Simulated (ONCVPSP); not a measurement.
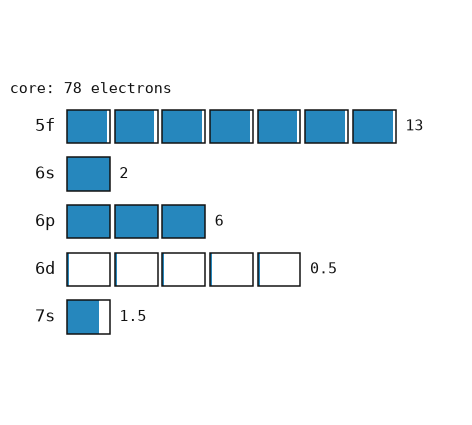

The valence shells of the reference configuration: a box for each of the 2l + 1 orbitals, shaded by the share of the shell that is filled, with the electron count at the right.

Pseudopotential generation, with input and output: Md

Mendelevium (Md, Z = 101), core [Xe] 4f14 5d10, reference valence 5f13 6s2 6p6 6d0.5 7s1.5, valence charge 23. Level asked for: ONCV potential, PW91, scalar-relativistic, made with ONCVPSP 4.0.1.

The input:
```
# ATOM AND REFERENCE CONFIGURATION
# atsym  z   nc   nv     iexc    psfile
  Md 101.00   13    5  -109134      upf
#
#   n    l    f
    1    0    2.00
    2    0    2.00
    2    1    6.00
    3    0    2.00
    3    1    6.00
    3    2   10.00
    4    0    2.00
    4    1    6.00
    4    2   10.00
    4    3   14.00
    5    0    2.00
    5    1    6.00
    5    2   10.00
    5    3   13.00
    6    0    2.00
    6    1    6.00
    6    2    0.50
    7    0    1.50
#
# PSEUDOPOTENTIAL AND OPTIMIZATION
# lmax
    3
#
#   l,   rc,      ep,       ncon, nbas, qcut
    0    1.60    0.00    4    8    8.70
    1    1.60    0.00    4    8    5.60
    2    4.00    0.00    4    8    4.10
    3    1.55    0.00    4    9   11.90
#
# LOCAL POTENTIAL
# lloc, lpopt,  rc(5),   dvloc0
    3    5    1.55    0.00
#
# VANDERBILT-KLEINMAN-BYLANDER PROJECTORs
# l, nproj, debl
    0    2    3.00
    1    2    2.80
    2    2    3.10
    3    0    3.70
#
# MODEL CORE CHARGE
# icmod, fcfact, rcfact
    3    2.75    1.45
#
# LOG DERIVATIVE ANALYSIS
# epsh1, epsh2, depsh
   -4.00    5.00    0.02
#
# OUTPUT GRID
# rlmax, drl
    6.00    0.01
#
# TEST CONFIGURATIONS
# ncnf
    4
# nvcnf
#   n    l    f
    5
    5    3   13.00
    6    0    2.00
    6    1    6.00
    6    2    0.00
    7    0    2.00
#
    5
    5    3   13.00
    6    0    2.00
    6    1    6.00
    6    2    0.00
    7    0    1.00
#
    5
    5    3   13.00
    6    0    2.00
    6    1    6.00
    6    2    0.00
    7    0    0.00
#
    5
    5    3   13.00
    6    0    2.00
    6    1    6.00
    6    2    1.00
    7    0    1.00
#
```

Run as:
```bash
oncvpsp.x < Md.dat > Md.out
```

The program's output (extracts):
```
ONCVPSP  (Optimized Norm-Conservinng Vanderbilt PSeudopotential)
scalar-relativistic version 4.0.1

#   n    l    f        energy (Ha)
    1    0    2.00    -5.3912222E+03
    2    0    2.00    -1.0459811E+03
    2    1    6.00    -8.3409991E+02
    3    0    2.00    -2.7160267E+02
    3    1    6.00    -2.1410503E+02
    3    2   10.00    -1.7184850E+02
    4    0    2.00    -7.2738488E+01
    4    1    6.00    -5.4067222E+01
    4    2   10.00    -3.7964986E+01
    4    3   14.00    -2.1784561E+01
    5    0    2.00    -1.6744335E+01
    5    1    6.00    -1.0746789E+01
    5    2   10.00    -5.2085249E+00
    5    3   13.00    -2.0592611E-01
    6    0    2.00    -2.2872147E+00
    6    1    6.00    -9.3680437E-01
    6    2    0.50    -2.1867977E-02
    7    0    1.50    -1.5809283E-01

Reference configufation results
  iterations    46
  all-electron total energy (Ha)   -3.56565335D+04

Begin loop to  construct optimized pseudo wave functions
and semi-local pseudopoentials for all angular momenta

Calculating optimized projector #   1

 for l=   0

    Fraction of norm inside rc  0.838294
    Optimizing pswf for qcut=   8.70 a_B^-1,  ecut=  37.85 Ha
    Residual kinetic energy error=  1.48D-07 Ha
 ERROR pspot:  first pseudo wave function has node,          program will stop
 ERROR pspot: try changing psp parameters for this l
```

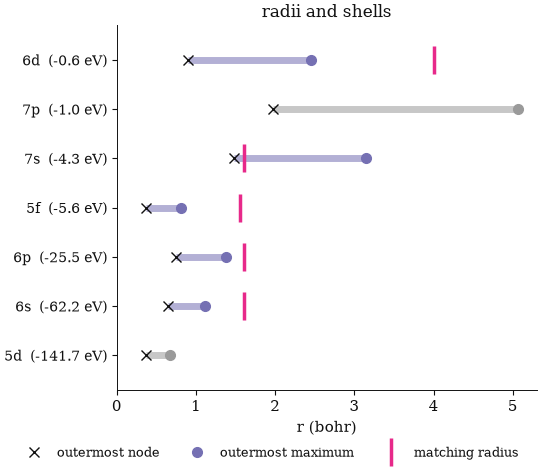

Outer shells of the all-electron reference atom: each bar runs from the outermost node (or the nucleus) to the outermost maximum of u(r); the tick is the radius chosen for the pseudo-wave. Shells without a tick have no pseudo-wave of their own. Levels, nodes and maxima are from ld1.x, scalar-relativistic.

- Radii against the shells: 6s: 1.60 bohr, outside the maximum; 6p: 1.60 bohr, outside the maximum; 5f: 1.55 bohr, outside the maximum; 7s: 1.60 bohr, between node and maximum; 6d: 4.00 bohr, outside the maximum.

Outcome:

| quantity | value |
| --- | --- |
| outcome | ended with an error |
| hardware | 1 CPU thread, shared host |

What went wrong:

The generator stopped with the message “ERROR pspot: first pseudo wave function has node, program will stop”. In words: the optimised pseudo-wave of the first projector has a node, so the radial equation cannot be inverted for a potential. It was at work on the s channel when it stopped.

Timing: the ONCVPSP run behind this lasted 0.44 s of wall time on one thread (processor not recorded).
